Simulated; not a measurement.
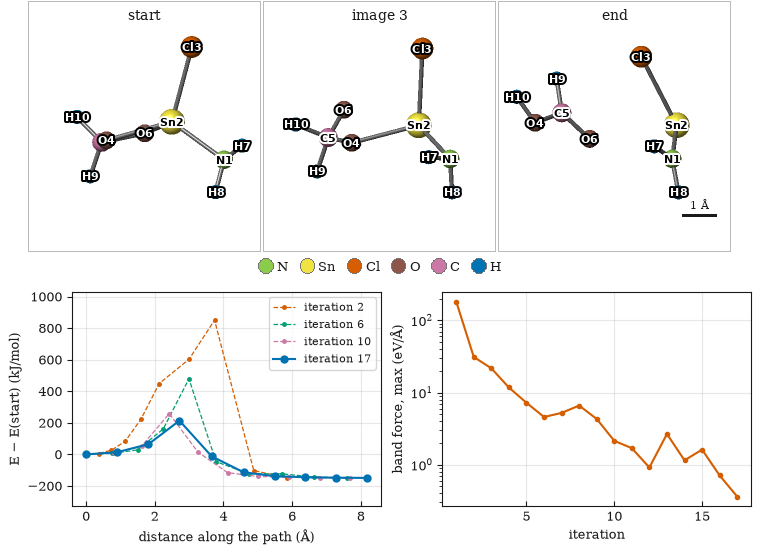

A search for the minimum-energy path of CH₄ClNO₂Sn by the nudged elastic band. Images are numbered from 0 (start) to 9 (end). The plot follows the band through its iterations. A ball-and-stick model, seen at a tilt.

Method: RKS B3LYP/def2-SVP. Run with 8 movable images; no climbing image; force threshold 0.03 eV/Å; iteration limit 17; starting path through a guess of the saddle point.

Q: Did the band converge, and can the barrier be trusted?

A: The result isn't final. The band hadn't converged when the run stopped after 17 iterations. The largest component of the band force went from 180 to 0.36 eV/Å. The barrier read from it is provisional: over the last two iterations the highest image moved from 221.5 kJ/mol to 213.8 kJ/mol. The largest force component is 0.02 eV/Å at the start and 0.14 eV/Å at the end; unless such forces sit on atoms held in place, that end is no minimum, and the barrier measured from it can be far off. The first iteration put the highest image at 3258.5 kJ/mol. Forward barrier 213.8 kJ/mol, backward barrier 362.9 kJ/mol, with image 3 at the top; the reaction energy is −149.0 kJ/mol.

Cost: 13 min on 2 threads of Intel(R) Xeon(R) Platinum 8375C CPU @ 2.90GHz (Ice Lake), with other jobs on the host, peak memory 0.4 GiB.
